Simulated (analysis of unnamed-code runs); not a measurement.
# Configuration-coordinate diagram: V_B in BN

A B vacancy (V_B) in BN (P6₃/mmc), charge −1, in a supercell of 48 atoms. The excited state was held by fixing the occupations (ΔSCF, PBEsol). Points are runs on the straight line between the two relaxed structures, lines harmonic fits. The two panels have one scale, with a break between them.

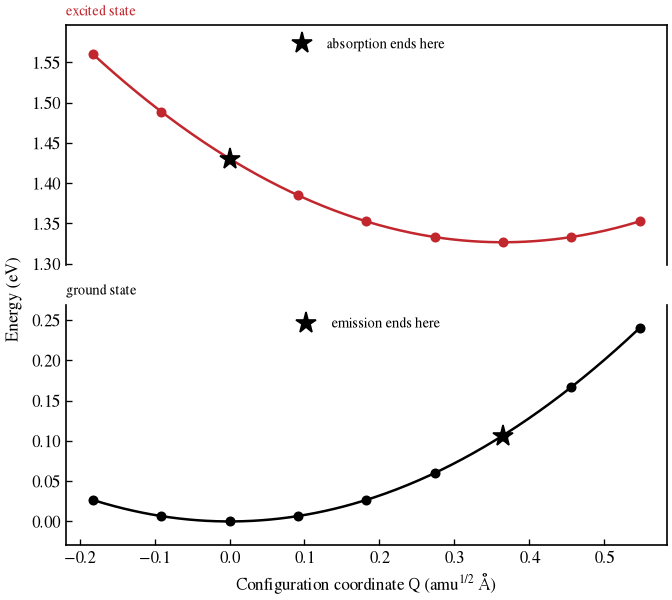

The two minima lie 0.36 amu¹ᐟ² Å apart, and the upper one is 1.33 eV higher. Absorption, straight up from the ground state's minimum, takes 1.43 eV and emission gives back 1.22 eV, so the Stokes shift is 0.21 eV. The zero-phonon line between the minima is at 1.33 eV. The curvatures amount to vibrations of 82 meV below and 81 meV above; with the relaxation energies of 0.11 and 0.10 eV this gives Huang–Rhys factors of 1.3 and 1.3. One effective coordinate stands for all vibrations here.

Unless a measurement is named, the values are calculated.

Wall times in the study that this comes from, which may hold more runs than are used here, all on 4 threads of AMD EPYC 9R45 (Zen 5), shared host:

| run | level | formula | atoms | charge | k-mesh | cutoff | runs | wall time |
| --- | --- | --- | --- | --- | --- | --- | --- | --- |
| relaxation of atoms | PBEsol | BN | 48 | 0 | 1×1×1 | 420 eV | 2 | 2.2 to 4.6 s each |
| relaxation of atoms | PBEsol, spin-polarised | B23N24 | 47 | -1 | 1×1×1 | 420 eV | 1 | 8.2 s |
| write-host-input (post-processing) | PBEsol | BN | 4 | 0 | – | – | 2 | 0.16 to 0.18 s each |
| relaxation of atoms | PBEsol | BN | 8 | 0 | 3×2×1 | 420 eV | 1 | 0.52 s |
| SCF and fields at the nuclei, from a saved state | PBEsol, spin-polarised | B23N24 | 47 | -1 | 1×1×1 | 420 eV | 1 | 3.1 s |
| SCF, from a saved state | PBEsol, spin-polarised | B23N24 | 47 | 0 | 1×1×1 | 420 eV | 1 | 16 s |
| SCF and bands | PBEsol | BN | 8 | 0 | 3×2×1 | 420 eV | 1 | 1.3 s |
| place-levels (post-processing) | PBEsol | B23N24 | 47 | 0 | – | – | 1 | 0.11 s |
| SCF, from a saved state | PBEsol, spin-polarised | B23N24 | 47 | -1 | 1×1×1 | 420 eV | 20 | 0.54 to 2.8 s each |
| relaxation of atoms, from a saved state | PBEsol, spin-polarised | B23N24 | 47 | -1 | 1×1×1 | 420 eV | 1 | 9.1 s |

Each time is that of one step. Some steps read the files of earlier runs, which need not all be listed here.
